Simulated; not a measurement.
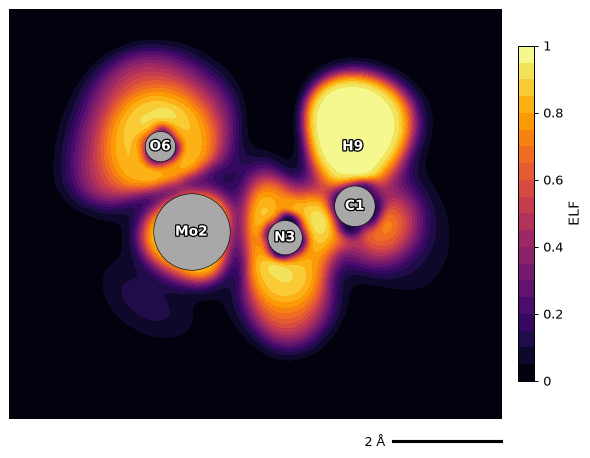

Figure 1: CH7MoN3O (SMILES C[N]=[Mo]([NH2])([NH2])=[O]). ELF on the plane of atoms C1, N3 and Mo2. Grey discs cover the atomic cores.

Geometry: PBE0-D4/def2-SVP; core potentials replace the inner electrons of Mo.

Method: isolated molecule in a Gaussian basis; Kohn-Sham density functional theory, functional PBE0.

```json
{"atom": "C", "x (Å)": "-1.2601", "y (Å)": "-1.5636", "z (Å)": "-1.2383"}
{"atom": "Mo", "x (Å)": "-0.0292", "y (Å)": "0.7923", "z (Å)": "0.2768"}
{"atom": "N", "x (Å)": "-0.3755", "y (Å)": "-0.6779", "z (Å)": "-0.5702"}
{"atom": "N", "x (Å)": "0.6528", "y (Å)": "0.2508", "z (Å)": "2.0111"}
{"atom": "N", "x (Å)": "1.3019", "y (Å)": "1.7124", "z (Å)": "-0.7945"}
{"atom": "O", "x (Å)": "-1.3755", "y (Å)": "1.7908", "z (Å)": "0.4853"}
{"atom": "H", "x (Å)": "-1.2837", "y (Å)": "-2.5404", "z (Å)": "-0.7241"}
{"atom": "H", "x (Å)": "-0.9098", "y (Å)": "-1.7478", "z (Å)": "-2.2691"}
{"atom": "H", "x (Å)": "-2.2926", "y (Å)": "-1.1744", "z (Å)": "-1.2885"}
{"atom": "H", "x (Å)": "0.6511", "y (Å)": "0.8651", "z (Å)": "2.8203"}
{"atom": "H", "x (Å)": "0.9904", "y (Å)": "-0.6740", "z (Å)": "2.2542"}
{"atom": "H", "x (Å)": "1.8637", "y (Å)": "1.2964", "z (Å)": "-1.5291"}
{"atom": "H", "x (Å)": "1.4721", "y (Å)": "2.7114", "z (Å)": "-0.7237"}
```

### Interpret the plot.

- The plane passes through C, Mo, N, O and H nuclei.
- C–N (1.42 Å): the ELF peaks at about 0.95 between the atoms; a shared electron pair.
- Mo–O (1.69 Å): the ELF peaks at about 0.80 in the valence shell of O, 0.5 Å from its nucleus, and drops to about 0.40 between the two atoms.
- Mo–N (1.73 Å): the ELF peaks at about 0.75 in the valence shell of N, 0.5 Å from its nucleus, and drops to about 0.35 between the two atoms.
- C–H (1.10 Å): the ELF climbs to about 1 towards the hydrogen, as it does in any bond to H; an ordinary covalent bond to hydrogen.

The run behind this (13 atoms in its input) needed 15 s of wall time on 2 threads of Arm Neoverse N1. The command was `dft run input.yaml --threads 2 --pin off --max-ram 6090MiB --events-out events.jsonl --progress --plain --runs-dir runs`. The host was shared, so the time is rough. The program was a development build.
